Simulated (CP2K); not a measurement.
**C5H10 (SMILES C=CC(C)C): BLYP-D3(BJ)/DZVP-MOLOPT-SR-GTH (core potential)**

Aim: the energy change on altering one bond length of C5H10 at BLYP-D3(BJ)/DZVP-MOLOPT-SR-GTH (core potential), from 2 runs. 

The calculation is run with CP2K 2026.2.

1 further run of the same task is left out (it didn't finish).

### 1 The system as given

C5H10: 15 atoms, total charge 0, spin state singlet. As SMILES, `C=CC(C)C`. Geometry: relaxed at PBE0-D4/def2-TZVP. This is one conformer, not always the lowest.

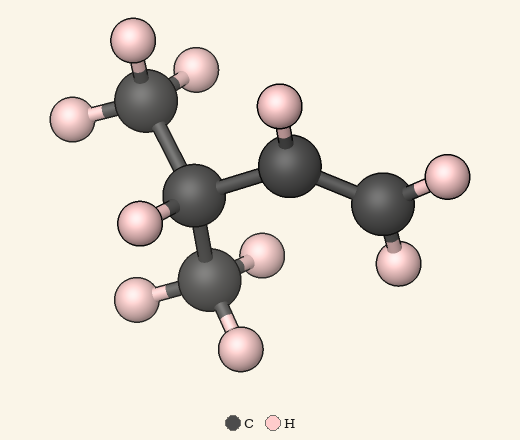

The structure, seen from a chosen angle (carbon dark grey, hydrogen pink).

### 2 The energy at BLYP-D3(BJ)/DZVP-MOLOPT-SR-GTH (core potential)

molecule.xyz reads:

```xyz
15

C     -1.650600     0.611500     1.131300
C     -0.550400    -0.127700     1.102700
C      0.571800    -0.035700     0.113600
C      0.789600    -1.393500    -0.552500
C      0.391400     1.059600    -0.922200
H     -2.409300     0.455700     1.889300
H     -1.838800     1.396700     0.407500
H     -0.426900    -0.902500     1.858500
H      1.480200     0.189200     0.691400
H      0.944200    -2.181400     0.188800
H      1.663700    -1.370700    -1.208000
H     -0.080500    -1.667700    -1.155400
H      0.280400     2.041400    -0.456600
H     -0.494200     0.875200    -1.537200
H      1.255500     1.099700    -1.589100
```

run.inp reads:

```
&GLOBAL
  PROJECT run
  RUN_TYPE ENERGY
  PRINT_LEVEL MEDIUM
&END GLOBAL
&FORCE_EVAL
  METHOD QUICKSTEP
  &DFT
    BASIS_SET_FILE_NAME BASIS_MOLOPT
    POTENTIAL_FILE_NAME GTH_POTENTIALS
    ! Quickstep
    &QS
      METHOD GPW
      EPS_DEFAULT 1.0E-10
    &END QS
    ! real-space grids
    &MGRID
      CUTOFF 400
      REL_CUTOFF 50
      NGRIDS 4
    &END MGRID
    &POISSON
      PERIODIC NONE
      POISSON_SOLVER MULTIPOLE
    &END POISSON
    ! SCF settings
    &SCF
      SCF_GUESS ATOMIC
      EPS_SCF 1.0E-06
      MAX_SCF 80
      ADDED_MOS 3
      &DIAGONALIZATION
        ALGORITHM STANDARD
      &END DIAGONALIZATION
      &MIXING
        METHOD DIRECT_P_MIXING
        ALPHA 0.4
      &END MIXING
    &END SCF
    &XC
      &XC_FUNCTIONAL BLYP
      &END XC_FUNCTIONAL
      &VDW_POTENTIAL
        POTENTIAL_TYPE PAIR_POTENTIAL
        &PAIR_POTENTIAL
          TYPE DFTD3(BJ)
          PARAMETER_FILE_NAME dftd3.dat
          REFERENCE_FUNCTIONAL BLYP
          R_CUTOFF 15
        &END PAIR_POTENTIAL
      &END VDW_POTENTIAL
    &END XC
    ! extra output
    &PRINT
      &MOMENTS
        PERIODIC F
        REFERENCE COM
        MAX_MOMENT 1
      &END MOMENTS
      &MO ON
        ENERGIES T
        OCCUPATION_NUMBERS T
        NDIGITS 6
        &EACH
          QS_SCF 0
        &END EACH
        ADD_LAST NUMERIC
      &END MO
      &HIRSHFELD OFF
      &END HIRSHFELD
    &END PRINT
  &END DFT
  ! atoms, cell and kinds
  &SUBSYS
    &CELL
      ABC 11.1 11.2 10.5
      PERIODIC NONE
    &END CELL
    &TOPOLOGY
      COORD_FILE_NAME molecule.xyz
      COORD_FILE_FORMAT XYZ
      &CENTER_COORDINATES
      &END CENTER_COORDINATES
    &END TOPOLOGY
    &KIND C
      BASIS_SET DZVP-MOLOPT-SR-GTH-q4
      POTENTIAL GTH-BLYP-q4
    &END KIND
    &KIND H
      BASIS_SET DZVP-MOLOPT-SR-GTH-q1
      POTENTIAL GTH-BLYP-q1
    &END KIND
  &END SUBSYS
&END FORCE_EVAL
```

On the command line:

```sh
$ OMP_NUM_THREADS=1 cp2k.psmp -i run.inp -o run.out
```

Log, cut to the lines that bear on the results:

```text
CP2K| version string:                                       CP2K version 2026.2
[...]
 GLOBAL| Method name                                                        CP2K
[...]
 GLOBAL| Run type                                                         ENERGY
[...]
 DFT| Spin restricted Kohn-Sham (RKS) calculation                            RKS
 DFT| Multiplicity                                                             1
[...]
 DFT| Charge                                                                   0
[...]
 FUNCTIONAL| BECKE88:
 FUNCTIONAL| LYP:
[...]
 QS| Method:                                                                 GPW
[...]
 QS| Density cutoff [a.u.]:                                                200.0
[...]
 QS| Relative density cutoff [a.u.]:                                        25.0
[...]
                             - Atoms:                                         15
[...]
                             - Spherical basis functions:                    115
[...]
 Number of electrons:                                                         30
[...]
     1 P_Mix/Diag. 0.40E+00    1.5     0.89708216       -32.6287058952 -3.26E+01
[...]
    12 DIIS/Diag.  0.39E-06    1.8     0.00000047       -34.2683698391 -8.99E-11
  *** SCF run converged in    12 steps ***
[...]
  Overlap energy of the core charge distribution:               0.00000401485776
  Self energy of the core charge distribution:                -80.85968487738067
  Core Hamiltonian energy:                                     26.20838702451450
  Hartree energy:                                              32.63653207840407
  Exchange-correlation energy:                                -12.23012214152373
  Dispersion energy:                                           -0.02348593792722
  Total energy:                                               -34.26836983905530
[...]
                     Mulliken Population Analysis
 #  Atom  Element  Kind  Atomic population                           Net charge
       1     C        1          4.115318                             -0.115318
       2     C        1          3.994547                              0.005453
       3     C        1          4.025507                             -0.025507
       4     C        1          4.231371                             -0.231371
       5     C        1          4.240200                             -0.240200
       6     H        2          0.959782                              0.040218
       7     H        2          0.968862                              0.031138
       8     H        2          0.954026                              0.045974
       9     H        2          0.920130                              0.079870
      10     H        2          0.932754                              0.067246
      11     H        2          0.931172                              0.068828
      12     H        2          0.930069                              0.069931
[...]
  Dipole moment [Debye]
    X=  0.4226413E+00 Y= -0.1478929E+00 Z= -0.1468301E+00  Total=      0.4712293
 ENERGY| Total FORCE_EVAL ( QS ) energy [hartree]            -34.268369839055296
[...]
```

It took 23 s on 1 thread of Intel Xeon Platinum 8488C (Sapphire Rapids), shared host; peak memory 1 GiB.

### 3 The distorted shape at the same level

molecule.xyz reads:

```xyz
15

C     -1.824843     1.697759     1.664190
C     -0.724643     0.958559     1.635590
C      0.397557     1.050559     0.646490
C      0.789600    -1.393500    -0.552500
C      0.217157     2.145859    -0.389310
H     -2.583543     1.541959     2.422190
H     -2.013043     2.482959     0.940390
H     -0.601143     0.183759     2.391390
H      1.305957     1.275459     1.224290
H      0.944200    -2.181400     0.188800
H      1.663700    -1.370700    -1.208000
H     -0.080500    -1.667700    -1.155400
H      0.106157     3.127659     0.076290
H     -0.668443     1.961459    -1.004310
H      1.081257     2.185959    -1.056210
```

calc.inp reads:

```
&global
   project_name calc
   run_type ENERGY
   print_level MEDIUM
&end

&force_eval
   method QUICKSTEP
   &dft
      basis_set_file_name BASIS_MOLOPT
      potential_file_name GTH_POTENTIALS
      &qs
         method GPW
         eps_default 1.0E-10
      &end
      &mgrid
         cutoff 400
         rel_cutoff 50
         ngrids 4
      &end
      &poisson
         periodic NONE
         poisson_solver MULTIPOLE
      &end
      &scf
         scf_guess ATOMIC
         eps_scf 1.0E-06
         max_scf 80
         added_mos 3
         &diagonalization
            algorithm STANDARD
         &end
         &mixing
            method PULAY_MIXING
            alpha 0.2
            nbuffer 8
         &end
      &end
      &xc
         &xc_functional BLYP
         &end
         &vdw_potential
            potential_type PAIR_POTENTIAL
            &pair_potential
               type DFTD3(BJ)
               parameter_file_name dftd3.dat
               reference_functional BLYP
               r_cutoff 15
            &end
         &end
      &end
      &print
         &moments
            periodic F
            reference COM
            max_moment 1
         &end
         &mo ON
            energies T
            occupation_numbers T
            ndigits 6
            &each
               qs_scf 0
            &end
            add_last NUMERIC
         &end
         &hirshfeld OFF
         &end
      &end
   &end
   &subsys
      &cell
         abc 11.2 12.3 10.6
         periodic NONE
      &end
      &topology
         coord_file_name molecule.xyz
         coord_file_format XYZ
         &center_coordinates
         &end
      &end
      &kind C
         basis_set DZVP-MOLOPT-SR-GTH-q4
         potential GTH-BLYP-q4
      &end
      &kind H
         basis_set DZVP-MOLOPT-SR-GTH-q1
         potential GTH-BLYP-q1
      &end
   &end
&end
```

On the command line:

```sh
$ OMP_NUM_THREADS=1 cp2k.psmp calc.inp > calc.out
```

Log, cut to the lines that bear on the results:

```text
CP2K| version string:                                       CP2K version 2026.2
[...]
 GLOBAL| Method name                                                        CP2K
[...]
 GLOBAL| Run type                                                         ENERGY
[...]
 DFT| Spin restricted Kohn-Sham (RKS) calculation                            RKS
 DFT| Multiplicity                                                             1
[...]
 DFT| Charge                                                                   0
[...]
 FUNCTIONAL| BECKE88:
 FUNCTIONAL| LYP:
[...]
 QS| Method:                                                                 GPW
[...]
 QS| Density cutoff [a.u.]:                                                200.0
[...]
 QS| Relative density cutoff [a.u.]:                                        25.0
[...]
                             - Atoms:                                         15
[...]
                             - Spherical basis functions:                    115
[...]
 Number of electrons:                                                         30
[...]
     1 NoMix/Diag. 0.20E+00    1.7     0.90069182       -32.4350548295 -3.24E+01
[...]
    19 Pulay/Diag. 0.20E+00    2.1     0.00000076       -34.1433176449  1.91E-06
  *** SCF run converged in    19 steps ***
[...]
  Overlap energy of the core charge distribution:               0.00000400629240
  Self energy of the core charge distribution:                -80.85968487738067
  Core Hamiltonian energy:                                     25.72993747663893
  Hartree energy:                                              33.04527955728327
  Exchange-correlation energy:                                -12.03827201678107
  Dispersion energy:                                           -0.02058179098205
  Total energy:                                               -34.14331764492919
[...]
  Dipole moment [Debye]
    X= -0.1234903E+00 Y=  0.7879527E+00 Z=  0.2190610E+00  Total=      0.8271076
 ENERGY| Total FORCE_EVAL ( QS ) energy [hartree]            -34.143317644929191
[...]
```

Run time: 43 s. Hardware: 1 thread of Intel Xeon Platinum 8488C (Sapphire Rapids), shared host; peak memory 1.8 GiB.

### 4 Outcome

Level: BLYP-D3(BJ)/DZVP-MOLOPT-SR-GTH (core potential).

```
                                                         quantity          value
                                        first shape: total energy   -34.26837 Eh
                                       first shape: dipole moment         0.47 D
                                         first shape: HOMO energy       -5.85 eV
                                         first shape: LUMO energy       -0.08 eV
                                       first shape: HOMO–LUMO gap        5.77 eV
                                   first shape: dispersion energy  -61.66 kJ/mol
                                    distorted shape: total energy   -34.14332 Eh
                                   distorted shape: dipole moment         0.83 D
                                     distorted shape: HOMO energy       -5.08 eV
                                     distorted shape: LUMO energy       -2.90 eV
                                   distorted shape: HOMO–LUMO gap        2.18 eV
                               distorted shape: dispersion energy  -54.04 kJ/mol
energy change with the C3–C4 bond stretched from 1.528 to 2.750 Å       3.403 eV
```

**Reading.** One bond (distorted shape) is far stretched, which a spin-restricted single reference describes badly; a broken-symmetry solution may lie lower. With the C3–C4 bond stretched from 1.528 to 2.750 Å the energy rises by 3.40 eV (78 kcal/mol). The first shape isn't relaxed at this level, so the change isn't measured from a minimum. A restricted reference can't describe the breaking bond well at this length.
